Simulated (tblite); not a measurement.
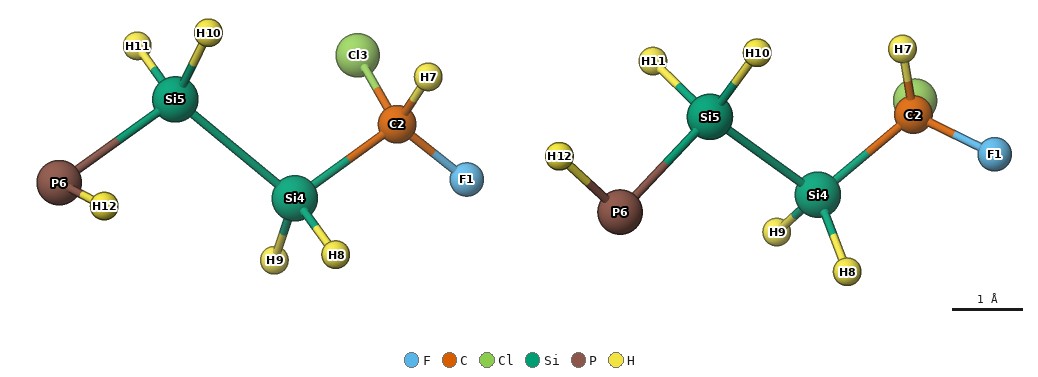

Two geometries of CH6ClFPSi2 (multiplicity 2), drawn at one scale. One is the start of a relaxation, the other its converged end. Style: ball-and-stick. Shown at a tilt.

These are results of tblite, GFN2-xTB geometry optimisation, gas phase, not measurements. 

Q: Which geometry has the lower energy?

A: The left one is the relaxed one. The energy falls by 55.2 kJ/mol in 122 geometry steps. The largest move after the best rigid fit is that of H12, 1.17 Å. Largest moves by element: H 1.17 Å, Cl 0.97 Å, F 0.95 Å, P 0.86 Å, Si 0.38 Å, C 0.16 Å. Near-neighbour distances that change, for instance: Si4–Si5 2.219 → 2.333 Å, C2–Si4 1.851 → 1.934 Å, Si5–P6 2.164 → 2.214 Å, F1–C2 1.396 → 1.363 Å. Among the angles between lasting bonds that change: Si5–P6–H12 105.6° → 94.6°, C2–Si4–H8 112.9° → 103.8°, Si5–Si4–H8 107.2° → 116.0°. Among other motions, groups turn about Si5–P6 by about 105°, C2–Si4 by about 55°. Cost: 0.89 s on 1 thread of Arm Neoverse V2, with other jobs on the host.
